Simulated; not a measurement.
**GePtS3: a trial structure relaxed**

Aim: relax GePtS3 from this start, cubic perovskite type (Pm-3m, No. 221), and see where it ends.

Program: an electronic-structure code. Level of theory: DFT PBE, scalar-relativistic, plane waves, PAW. These are calculated values, not measurements.

1 further run of the same task is left out (set aside as unsound or not needed).

**1. Starting point**

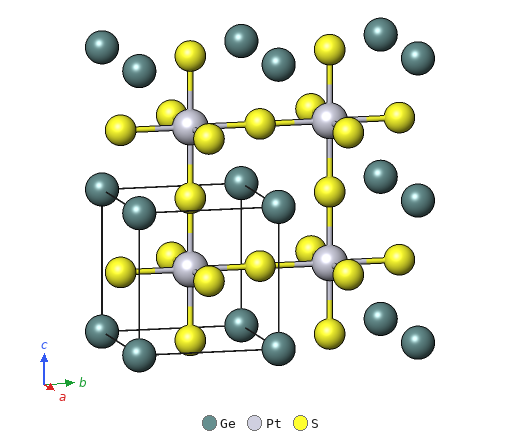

Start, viewed slightly off an axis; germanium teal, platinum light grey, sulfur yellow. 1×2×2 cells are drawn. Atoms on the faces are drawn again on the opposite ones.

Coordinates:

```xyz
5
Lattice="4.4993 0.0000 0.0000 0.0000 4.4993 0.0000 0.0000 0.0000 4.4993" Properties=species:S:1:pos:R:3 pbc="T T T"
Ge    0.0000    0.0000    0.0000
Pt    2.2496    2.2496    2.2496
S     0.0000    2.2496    2.2496
S     2.2496    0.0000    2.2496
S     2.2496    2.2496    0.0000
```

**2. A first look at the start**

Input file input.yaml:

```yaml
crystal:
  lattice:
    - [4.4992507011, 0.0, 0.0]
    - [0.0, 4.4992507011, 0.0]
    - [0.0, 0.0, 4.4992507011]
  atoms:
    - { symbol: Ge, position: [0.0, 0.0, 0.0] }
    - { symbol: Pt, position: [0.5, 0.5, 0.5] }
    - { symbol: S, position: [0.0, 0.5, 0.5] }
    - { symbol: S, position: [0.5, 0.0, 0.5] }
    - { symbol: S, position: [0.5, 0.5, 0.0] }
basis:
  ecutwfc: 420
kpoints:
  mp_grid: { grid: [4, 4, 4] }
hamiltonian:
  xc: pbe
scf:
  occupations: { method: gaussian, width: 0.1 }
  lower_state_search: "off"
output:
  forces: true
  stress: true
  eigenvalues: true
```

Run with:

```sh
> dft run input.yaml --threads 1 --pin off --max-ram 2560MiB --backend cpu --events-out ev --progress --plain --runs-dir out
```

The program printed (excerpt; [...] marks lines left out):

```text
Warning: RAYON_NUM_THREADS=1 ignored (pool sized by the plan → 1); use --threads N
[...]
Pseudopotentials: kind: paw
Pseudopotential: Ge, paw, valence charge 14, recommended cutoff 420 eV (normal), Ge.paw
Pseudopotential: Pt, paw, valence charge 18, recommended cutoff 420 eV (normal), Pt.paw
Pseudopotential: S, paw, valence charge 6, recommended cutoff 420 eV (normal), S.paw
Functional definition: PBE
[...]
Crystal: 5 atoms, lattice volume = 91.079 Å³
Basis set: ecut = 420 eV, 1791 PW (Γ), exchange–correlation on 64×64×64 points (8 copies of the dense FFT grid, shifted against one another)
Bands: 30, of which v1, the nominal top of the filled ones, is band 25 counted from 1 (24 counted from 0)
Symmetry: 48 space group operations
Space group: Pm-3m (ITA 221), of the structure as read, at distance tolerance 4.5e-5 Å
k-points: 10 of 64
[...]
SCF iter   1: F=—  HF=-19521.405524 eV  |F-HF|=—  |Δ(HF+E_count)|=         —  Δρ=4.87e-3  dr2=2.27e-2  ethr=1.77e-3  ⟨swp⟩=5.7  Hψ=1238  notcnv=0
[...]
SCF iter   7: F=-19521.401077 eV  HF=-19521.401077 eV  |F-HF|=7.19e-9  |Δ(HF+E_count)|=   2.42e-8  Δρ=2.97e-6  dr2=1.50e-8  ethr=2.00e-10  ⟨swp⟩=6.6  Hψ=1222  notcnv=0
[...]
SCF converged after 7 iterations
Free energy (F): -19521.401077 eV
[...]
E sigma→0 (E₀):  -19521.382295 eV
Entropy (-TS):   -0.037563 eV (-7.513 meV/atom)
Fermi energy:    10.065279 eV
[...]
--- Forces (eV/Å), atoms counted from 1 ---
  atom   1  Ge    -0.00000000    -0.00000000     0.00000000
  atom   2  Pt     0.00000000     0.00000000    -0.00000000
  atom   3  S      0.00000000     0.00000000    -0.00000000
  atom   4  S     -0.00000000    -0.00000000     0.00000000
  atom   5  S     -0.00000000    -0.00000000    -0.00000000
[...]
--- Stress (GPa, compression-positive) ---
       16.892093       0.000000       0.000000
        0.000000      16.892093       0.000000
        0.000000       0.000000      16.892093
  P = ⅓ Tr σ = 16.8921 GPa (168.921 kbar)
--- Band table (eV; the first three rows and the last of 10) ---
[...]
```

It took 3.7 s on 1 thread of Intel Xeon at 2.50GHz (Skylake/Cascade Lake), shared host; peak memory 0.37 GiB.

The probe gives pressure 16.9 GPa, largest force 0.00 eV/Å, gap on this mesh none (metal). With stress or forces this large, a rough relaxation on a coarse mesh goes ahead of the careful one.

**3. A loose first relaxation**

input.yaml: that of step 2 with these lines changed.

```diff
@@ -24 +24,6 @@
   eigenvalues: true
+relax:
+  adjacent_minimum: "off"
+  f_tol: 0.04
+  max_steps: 70
+  cell: { stress_tol: 0.4 }
```

Run with:

```sh
> dft run input.yaml --threads 1 --pin off --max-ram 2560MiB --backend cpu --events-out ev --progress --plain --runs-dir out
```

The program printed:

```text
Warning: RAYON_NUM_THREADS=1 ignored (pool sized by the plan → 1); use --threads N
Engine: dft, x86_64-unknown-linux-gnu
Pseudopotentials: kind: paw
Pseudopotential: Ge, paw, valence charge 14, recommended cutoff 420 eV (normal), Ge.paw
Pseudopotential: Pt, paw, valence charge 18, recommended cutoff 420 eV (normal), Pt.paw
Pseudopotential: S, paw, valence charge 6, recommended cutoff 420 eV (normal), S.paw
Functional definition: PBE
  parameter kappa = 0.804
  parameter beta = 0.06672455060314922
  exchange = pbe_x(kappa = kappa, mu = beta*pi^2/3)
  correlation = pbe_c(beta = beta)
Crystal: 5 atoms, lattice volume = 91.079 Å³
Basis set: ecut = 420 eV, 1791 PW (Γ), exchange–correlation on 64×64×64 points (8 copies of the dense FFT grid, shifted against one another)
Bands: 30, of which v1, the nominal top of the filled ones, is band 25 counted from 1 (24 counted from 0)
Symmetry: 48 space group operations
Space group: Pm-3m (ITA 221), of the structure as read, at distance tolerance 4.5e-5 Å
k-points: 10 of 64
Non-local potential: Ge, projectors of the file, l = 0: 2, l = 1: 2, l = 2: 3, l = 3: 1
Non-local potential: Pt, projectors of the file, l = 0: 3, l = 1: 2, l = 2: 2, l = 3: 1
Non-local potential: S, projectors of the file, l = 0: 2, l = 1: 2, l = 2: 2
PAW form: soft (Blöchl's): semilocal exchange-correlation on the pseudo side does not see the compensation charge
PAW one-centre angular grid: Ge, 590 points (default); XC on 64 Gauss nodes
PAW one-centre angular grid: Pt, 590 points (default); XC on 64 Gauss nodes
PAW one-centre angular grid: S, 110 points (default); XC on 64 Gauss nodes
Initial density: superposition of atomic densities (neutral atoms: chi_scale 0, normalization atom), corrected by the library's trained network
Initial wavefunctions: pseudopotential atomic-orbital guess
Functional: x = pbe(κ = 0.804, μ = 0.2195149727645171), c = pbe(β = 0.06672455060314922)
SCF iter   1: F=—  HF=-19521.405524 eV  |F-HF|=—  |Δ(HF+E_count)|=         —  Δρ=4.87e-3  dr2=2.27e-2  ethr=1.77e-3  ⟨swp⟩=5.7  Hψ=1238  notcnv=0
preconditioner: auto → Kerker (q_TF=auto, 2.469 Å⁻¹)  [metal: Δε(μ)=0.014 eV  Ē_g=12.673 eV  σ=0.100 eV  W_gap=0.08  n_scr=26 (ndim 8)  ℏωp=25.2 eV  f_vac=0.000  D(μ)=7.54/eV (n_scr^D=80)]
SCF iter   2: F=—  HF=-19521.402357 eV  |F-HF|=—  |Δ(HF+E_count)|=   3.17e-3  Δρ=2.77e-3  dr2=8.40e-3  ethr=4.54e-5  ⟨swp⟩=1.1  Hψ=381  notcnv=0
SCF iter   3: F=—  HF=-19521.400780 eV  |F-HF|=—  |Δ(HF+E_count)|=   1.58e-3  Δρ=4.53e-4  dr2=2.78e-4  ethr=1.68e-5  ⟨swp⟩=2.3  Hψ=421  notcnv=0  defer=1
SCF iter   4: F=—  HF=-19521.400743 eV  |F-HF|=—  |Δ(HF+E_count)|=   3.75e-5  Δρ=1.55e-4  dr2=3.80e-5  ethr=5.56e-7  ⟨swp⟩=2.0  Hψ=453  notcnv=0  defer=1
SCF iter   5: F=—  HF=-19521.401080 eV  |F-HF|=—  |Δ(HF+E_count)|=   3.37e-4  Δρ=6.11e-5  dr2=4.58e-6  ethr=7.60e-8  ⟨swp⟩=2.0  Hψ=381  notcnv=0  defer=1
SCF iter   6: F=—  HF=-19521.401077 eV  |F-HF|=—  |Δ(HF+E_count)|=   3.03e-6  Δρ=2.16e-5  dr2=4.64e-7  ethr=9.16e-9  ⟨swp⟩=2.0  Hψ=489  notcnv=0  defer=1
SCF iter   7: F=-19521.401077 eV  HF=-19521.401077 eV  |F-HF|=7.19e-9  |Δ(HF+E_count)|=   2.42e-8  Δρ=2.97e-6  dr2=1.50e-8  ethr=2.00e-10  ⟨swp⟩=6.6  Hψ=1222  notcnv=0
SCF 1 converged in 7 iterations: F = -19521.401077 eV  dr2 = 1.50e-8
relax step   1: F+E_penalty+E_count = -19521.40107665 eV  Δ(F+E_penalty+E_count) = +0.000e0 eV  max|allowed force component| = 9.069e-29 eV/Å  Δτ_max = 0.0000 Å  P = +16.892 GPa  Ω = 91.079 Å³  (7 SCF iters, dr2 threshold 1.00e-7 eV, accepted)
Crystal: 5 atoms, lattice volume = 104.297 Å³
Basis set: ecut = 420 eV, 2007 PW (Γ), exchange–correlation on 64×64×64 points (8 copies of the dense FFT grid, shifted against one another)
Initial density: handed on by an earlier stage of this run
Initial wavefunctions: those handed on with the density
iter 1 solved again at ethr=1.03e-3 eV; its pass at ethr=3.10e-3 eV (dr2=5.13e-1 eV) is discarded
SCF iter   1: F=—  HF=-19522.138232 eV  |F-HF|=—  |Δ(HF+E_count)|=         —  Δρ=1.55e-2  dr2=5.24e-1  ethr=1.03e-3  ⟨swp⟩=1.0  Hψ=1547  notcnv=0
preconditioner: auto → Kerker (q_TF=auto, 2.414 Å⁻¹)  [metal: Δε(μ)=0.034 eV  Ē_g=7.215 eV  σ=0.100 eV  W_gap=0.19  n_scr=26 (ndim 8)  ℏωp=20.6 eV  f_vac=0.000  D(μ)=8.44/eV (n_scr^D=92)]
SCF iter   2: F=—  HF=-19522.072266 eV  |F-HF|=—  |Δ(HF+E_count)|=   6.60e-2  Δρ=7.60e-3  dr2=1.43e-1  ethr=1.03e-3  ⟨swp⟩=1.7  Hψ=317  notcnv=0
SCF iter   3: F=—  HF=-19522.047885 eV  |F-HF|=—  |Δ(HF+E_count)|=   2.44e-2  Δρ=1.58e-3  dr2=6.17e-3  ethr=2.87e-4  ⟨swp⟩=1.3  Hψ=365  notcnv=0
SCF iter   4: F=—  HF=-19522.046948 eV  |F-HF|=—  |Δ(HF+E_count)|=   9.36e-4  Δρ=7.09e-4  dr2=7.01e-4  ethr=1.23e-5  ⟨swp⟩=2.4  Hψ=602  notcnv=0  defer=1
SCF iter   5: F=—  HF=-19522.046377 eV  |F-HF|=—  |Δ(HF+E_count)|=   5.71e-4  Δρ=2.85e-4  dr2=1.84e-4  ethr=1.40e-6  ⟨swp⟩=2.0  Hψ=387  notcnv=0  defer=1
SCF iter   6: F=—  HF=-19522.046592 eV  |F-HF|=—  |Δ(HF+E_count)|=   2.15e-4  Δρ=1.01e-4  dr2=1.81e-5  ethr=3.69e-7  ⟨swp⟩=2.1  Hψ=405  notcnv=0  defer=1
SCF iter   7: F=-19522.046590 eV  HF=-19522.046590 eV  |F-HF|=7.75e-8  |Δ(HF+E_count)|=   2.17e-6  Δρ=1.52e-5  dr2=3.36e-7  ethr=1.00e-9  ⟨swp⟩=4.5  Hψ=1365  notcnv=0
SCF 2 converged in 7 iterations: F = -19522.046590 eV  dr2 = 3.36e-7
relax step   2: F+E_penalty+E_count = -19522.04658994 eV  Δ(F+E_penalty+E_count) = -6.455e-1 eV  max|allowed force component| = 1.975e-29 eV/Å  Δτ_max = 0.0000 Å  P = +0.708 GPa  Ω = 104.297 Å³  energy of the carried Pulay correction = -2.288e-3 eV  (7 SCF iters, dr2 threshold 5.00e-7 eV, accepted)
Crystal: 5 atoms, lattice volume = 104.962 Å³
Basis set: ecut = 420 eV, 2103 PW (Γ), exchange–correlation on 64×64×64 points (8 copies of the dense FFT grid, shifted against one another)
iter 1 solved again at ethr=1.80e-6 eV; its pass at ethr=3.10e-3 eV (dr2=8.98e-4 eV) is discarded
SCF iter   1: F=—  HF=-19522.048221 eV  |F-HF|=—  |Δ(HF+E_count)|=         —  Δρ=7.17e-4  dr2=1.16e-3  ethr=1.80e-6  ⟨swp⟩=2.1  Hψ=1377  notcnv=0
preconditioner: auto → Kerker (q_TF=auto, 2.411 Å⁻¹)  [metal: Δε(μ)=0.044 eV  Ē_g=7.083 eV  σ=0.100 eV  W_gap=0.24  n_scr=26 (ndim 8)  ℏωp=20.5 eV  f_vac=0.000  D(μ)=8.49/eV (n_scr^D=92)]
SCF iter   2: F=—  HF=-19522.048098 eV  |F-HF|=—  |Δ(HF+E_count)|=   1.23e-4  Δρ=3.43e-4  dr2=3.01e-4  ethr=1.80e-6  ⟨swp⟩=1.0  Hψ=300  notcnv=0
SCF iter   3: F=—  HF=-19522.048273 eV  |F-HF|=—  |Δ(HF+E_count)|=   1.75e-4  Δρ=7.46e-5  dr2=1.94e-5  ethr=6.01e-7  ⟨swp⟩=1.0  Hψ=300  notcnv=0
SCF iter   4: F=—  HF=-19522.048269 eV  |F-HF|=—  |Δ(HF+E_count)|=   3.82e-6  Δρ=3.38e-5  dr2=1.62e-6  ethr=3.88e-8  ⟨swp⟩=2.0  Hψ=419  notcnv=0
iter 5 did not close the SCF: its close was put off for the readings that it lacked (scf_convergence_deferred on its scf_iter line)
SCF iter   5: F=-19522.048267 eV  HF=-19522.048268 eV  |F-HF|=2.19e-7  |Δ(HF+E_count)|=   1.27e-6  Δρ=1.52e-5  dr2=3.85e-7  ethr=3.25e-9  ⟨swp⟩=2.0  Hψ=395  notcnv=0
SCF iter   6: F=-19522.048268 eV  HF=-19522.048268 eV  |F-HF|=1.59e-8  |Δ(HF+E_count)|=   5.20e-8  Δρ=3.75e-6  dr2=1.18e-8  ethr=7.69e-10  ⟨swp⟩=2.6  Hψ=1151  notcnv=0
SCF 3 converged in 6 iterations: F = -19522.048268 eV  dr2 = 1.18e-8
relax step   3: F+E_penalty+E_count = -19522.04826764 eV  Δ(F+E_penalty+E_count) = -1.678e-3 eV  max|allowed force component| = 2.133e-29 eV/Å  Δτ_max = 0.0000 Å  P = +0.155 GPa  Ω = 104.962 Å³  energy of the carried Pulay correction = -2.395e-3 eV  (6 SCF iters, dr2 threshold 5.00e-7 eV, accepted)
Initial wavefunctions: pseudopotential atomic-orbital guess (no wavefunctions were taken with the density)
iter 1 solved again at ethr=2.47e-7 eV; its pass at ethr=3.10e-3 eV (dr2=1.24e-4 eV) is discarded
SCF iter   1: F=—  HF=-19522.027125 eV  |F-HF|=—  |Δ(HF+E_count)|=         —  Δρ=1.42e-3  dr2=7.02e-5  ethr=2.47e-7  ⟨swp⟩=3.0  Hψ=1956  notcnv=0
preconditioner: auto → Kerker (q_TF=auto, 2.411 Å⁻¹)  [metal: Δε(μ)=0.046 eV  Ē_g=7.078 eV  σ=0.100 eV  W_gap=0.25  n_scr=26 (ndim 8)  ℏωp=20.5 eV  f_vac=0.000  D(μ)=8.46/eV (n_scr^D=92)]
SCF iter   2: F=—  HF=-19522.044866 eV  |F-HF|=—  |Δ(HF+E_count)|=   1.77e-2  Δρ=7.21e-4  dr2=1.29e-5  ethr=1.40e-7  ⟨swp⟩=2.0  Hψ=457  notcnv=0
SCF iter   3: F=—  HF=-19522.050923 eV  |F-HF|=—  |Δ(HF+E_count)|=   6.06e-3  Δρ=1.06e-4  dr2=1.08e-6  ethr=2.57e-8  ⟨swp⟩=2.0  Hψ=458  notcnv=0
SCF iter   4: F=—  HF=-19522.051048 eV  |F-HF|=—  |Δ(HF+E_count)|=   1.24e-4  Δρ=1.21e-5  dr2=1.75e-7  ethr=2.16e-9  ⟨swp⟩=2.4  Hψ=500  notcnv=0
SCF iter   5: F=—  HF=-19522.051048 eV  |F-HF|=—  |Δ(HF+E_count)|=   9.20e-7  Δρ=4.73e-6  dr2=6.63e-8  ethr=3.49e-10  ⟨swp⟩=2.0  Hψ=391  notcnv=0
SCF iter   6: F=—  HF=-19522.051048 eV  |F-HF|=—  |Δ(HF+E_count)|=   1.90e-8  Δρ=2.18e-6  dr2=1.54e-8  ethr=1.33e-10  ⟨swp⟩=2.0  Hψ=368  notcnv=0
SCF iter   7: F=-19522.051048 eV  HF=-19522.051048 eV  |F-HF|=1.53e-10  |Δ(HF+E_count)|=   2.20e-9  Δρ=3.78e-7  dr2=1.34e-10  ethr=6.40e-12  ⟨swp⟩=2.7  Hψ=1094  notcnv=0
SCF 4 converged in 7 iterations: F = -19522.051048 eV  dr2 = 1.34e-10
relax step   4: F+E_penalty+E_count = -19522.05104844 eV  Δ(F+E_penalty+E_count) = -2.781e-3 eV  max|allowed force component| = 9.924e-29 eV/Å  Δτ_max = 0.0000 Å  P = +0.183 GPa  Ω = 104.962 Å³  stress off target by 1.83e-1 GPa  SCF on the basis re-selected at this cell (its energy is not comparable with the rows above)  (7 SCF iters)
basis re-selected at this cell: Δ(F+E_penalty+E_count) = -2.781e-3 eV, ΔP = +0.028 GPa vs the last step (what re-selecting the basis moved, of the pressure what is left beyond the Pulay correction that the steps carried, after the strain that the cell walked since its last selection, with what the two solves' SCF thresholds leave and, on support functions, any second-order correction that the steps lacked; it is no measure of the basis error at this ecutwfc). This SCF's stress stands 1.83e-1 GPa from its target on what of the cell is left free (relax.cell.stress_tol is 4.00e-1 GPa) and its largest allowed force component is 9.92e-29 eV/Å (relax.f_tol is 4.00e-2 eV/Å): within both
SCF converged after 7 iterations
Free energy (F): -19522.051048 eV
Harris-Foulkes:  -19522.051048 eV  (|F-HF|=1.53e-10)
Internal energy: -19522.008763 eV  (E = F + TS)
E sigma→0 (E₀):  -19522.029906 eV
Entropy (-TS):   -0.042286 eV (-8.457 meV/atom)
Fermi energy:    7.906039 eV
--- Per-component energies (eV) ---
  E_band       = -530.850985
  E_kinetic    = 1061.240056
  E_local      = -5572.209622  (includes V_loc(G=0)·N_el)
  E_nonlocal   = 697.639346
  E_hartree    = 2255.080845
  E_xc         = -624.377321
  E_vxc        = -623.782531  (∫ρ·V_xc dr)
  E_paw        = -13267.820483  (= ΣΔE_a)
  E_vpaw       = -603.900210  (= ΣTr[D̂ρ^β])
  E_aug_tail   = 0.000478  (compensation charges beyond the density's cutoff)
  E_ewald      = -4071.562062
  E_smearing   = -0.042286  (= −TS)
  E_closure    = 0.000000  (closes the sum)
  Σ components = -19522.051048   (vs F -19522.051048, Δ=0.00e0)
--- Forces (eV/Å), atoms counted from 1 ---
  atom   1  Ge     0.00000000     0.00000000    -0.00000000
  atom   2  Pt    -0.00000000    -0.00000000     0.00000000
  atom   3  S      0.00000000     0.00000000     0.00000000
  atom   4  S      0.00000000    -0.00000000     0.00000000
  atom   5  S     -0.00000000    -0.00000000     0.00000000
  max |Σ_I F_I| component: 1.35e-28 eV/Å
--- Stress (GPa, compression-positive) ---
        0.182977      -0.000000      -0.000000
       -0.000000       0.182977      -0.000000
       -0.000000      -0.000000       0.182977
  P = ⅓ Tr σ = 0.1830 GPa (1.830 kbar)
--- Band table (eV; the first three rows and the last of 10) ---
  k-point 0: bands = ["-90.7720", "-45.0188", "-45.0188", "-45.0188", "-17.3716", "-17.3716", "-17.3710", "-17.3710", "-17.3710", "-5.9842", "-4.1693", "-4.1693", "0.9443", "3.5426", "3.5426", "3.5426", "4.5200", "4.5200", "4.5200", "6.1086", "6.1086", "6.9230", "6.9230", "6.9230", "7.0524", "7.0524", "7.0524", "10.6030", "11.1338", "11.1338"]
  k-point 1: bands = ["-90.7720", "-45.0191", "-45.0188", "-45.0188", "-17.3716", "-17.3714", "-17.3711", "-17.3711", "-17.3710", "-5.7314", "-4.1927", "-4.1544", "0.6546", "2.5269", "3.5467", "3.5467", "4.3351", "4.3351", "4.5296", "6.0344", "6.1161", "6.6204", "7.1221", "7.1221", "7.2805", "7.2805", "7.7858", "10.1051", "10.6432", "10.6432"]
  k-point 2: bands = ["-90.7720", "-45.0194", "-45.0187", "-45.0187", "-17.3716", "-17.3712", "-17.3712", "-17.3711", "-17.3710", "-5.4004", "-4.2913", "-4.1394", "0.5988", "1.4137", "3.5281", "3.5281", "4.2210", "4.2210", "4.5392", "6.1356", "6.3440", "6.7047", "7.2737", "7.2737", "7.4774", "7.4774", "7.7702", "9.2627", "10.3163", "10.3163"]
  k-point 9: bands = ["-90.7720", "-45.0194", "-45.0194", "-45.0194", "-17.3714", "-17.3714", "-17.3714", "-17.3708", "-17.3708", "-4.0582", "-4.0582", "-4.0582", "0.4775", "0.6951", "1.7153", "1.7153", "2.3893", "2.3893", "2.3893", "6.7582", "6.7582", "6.7582", "8.3508", "8.3508", "8.3508", "11.6803", "11.6803", "11.6803", "13.1009", "13.1009"]
--- Relaxed structure (3 steps of the walk, 3 accepted, 1 SCFs on fresh bases) ---
  F+E_penalty+E_count = -19522.05104844 eV   max|allowed force component| = 9.924e-29 eV/Å   (the final SCF, on the basis selected at the relaxed cell)
  cell:  # Å, volume = 104.9624 Å³
    - [4.717130615278433, -2.307103579213876e-33, 7.703719777548943e-34]
    - [-2.307103579213876e-33, 4.717130615278433, 2.6481536735324497e-34]
    - [7.703719777548943e-34, 2.6481536735324497e-34, 4.717130615278433]
  atoms:
    - { symbol: Ge, position: [2.2972322996696435e-34, 3.032061265092408e-36, -1.944086340558929e-35] }
    - { symbol: Pt, position: [0.49999999999999994, 0.49999999999999994, 0.49999999999999994] }
    - { symbol: S, position: [-5.564724204168722e-35, 0.49999999999999994, 0.49999999999999994] }
    - { symbol: S, position: [0.49999999999999994, -1.4268523600421481e-36, 0.49999999999999994] }
    - { symbol: S, position: [0.49999999999999994, 0.49999999999999994, 7.312618345221649e-36] }
```

It took 16 s on 1 thread of Intel Xeon at 2.50GHz (Skylake/Cascade Lake), shared host; peak memory 0.4 GiB.

Relaxation path:

```
step  E - E(step 1) (eV/cell)  largest force component (eV/Å)  pressure (GPa)  volume (Å³)
   1                   0.0000                          0.0000           16.89        91.08
   2                  -0.6455                          0.0000            0.71       104.30
   3                  -0.6472                          0.0000            0.16       104.96
   4                  -0.6500                          0.0000            0.18       104.96
```

Step 1 is the start. Step 4 repeats the geometry before it on a plane-wave basis chosen anew for that cell, so its energy need not be comparable with the rows above.

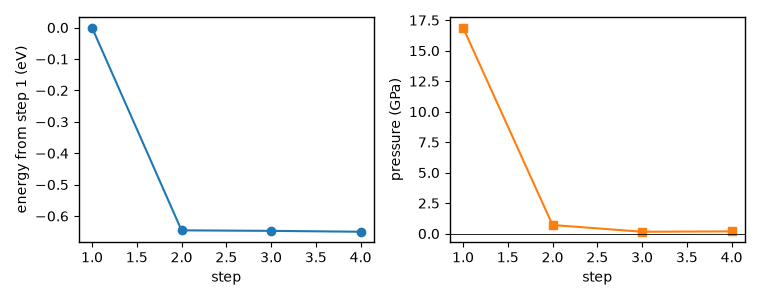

Energy and pressure along the relaxation.

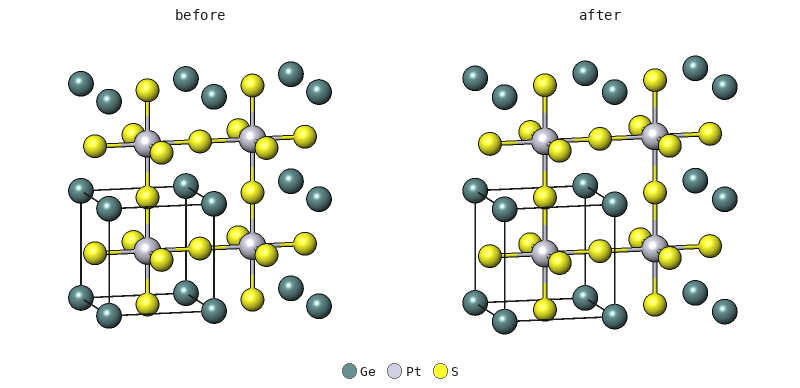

Before and after, at one scale.

|  | before | after | change |
| --- | --- | --- | --- |
| a (Å) | 4.499 | 4.717 | +4.8 % |
| b (Å) | 4.499 | 4.717 | +4.8 % |
| c (Å) | 4.499 | 4.717 | +4.8 % |
| volume (Å³/atom) | 18.22 | 20.99 | +15.2 % |
| shortest distance (Å) | 2.250 | 2.359 | +4.8 % |
| space group (0.01 Å) | Pm-3m | Pm-3m | same |

The run keeps the 48 symmetry operations of the start, so it could not have lowered the symmetry.

(Part 1 of 2 ends here.)
